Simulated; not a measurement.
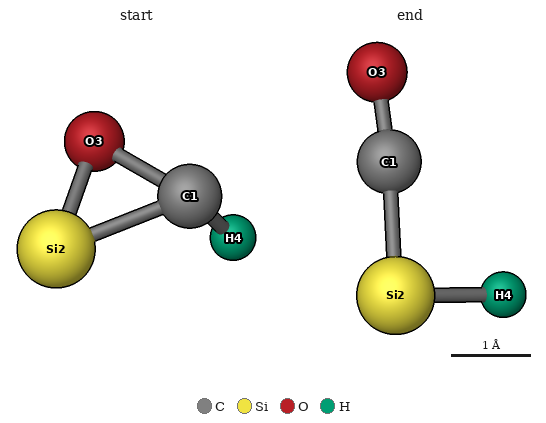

The structure of CHOSi (charge −1) before (left) and after (right) a relaxation, at one scale.

The picture is a ball-and-stick view, seen at a tilt.

Method: RKS PBE0-D4/def2-TZVPD. Set-up: force threshold 0.005 eV/Å; at most 200 steps.

Describe what moved and what it gained.

Answer. C1 moves most after the best rigid fit: 1.10 Å. By element the largest moves are C 1.10 Å, Si 1.04 Å, O 0.90 Å, H 0.77 Å. Some distances before and after: Si2–O3 1.663 → 2.946 Å, C1–H4 1.156 → 2.255 Å, Si2–H4 2.454 → 1.536 Å, C1–O3 1.585 → 1.180 Å. New bonds form: Si2–H4 (2.45 → 1.54 Å). Bonds break: C1–H4 (1.16 → 2.26 Å), Si2–O3 (1.66 → 2.95 Å). Among the angles between lasting bonds that change: Si2–C1–O3 57.5° → 174.6°. After 30 accepted moves (31 points after the start) the energy has fallen by 43.2 kcal/mol. Largest force component: 1.1 eV/Å at the start, 0.00057 eV/Å at the end. The line search rejected the trial step at point 7 of the run. The run took 63 s on 2 threads of Arm Neoverse V1, with other jobs on the host.
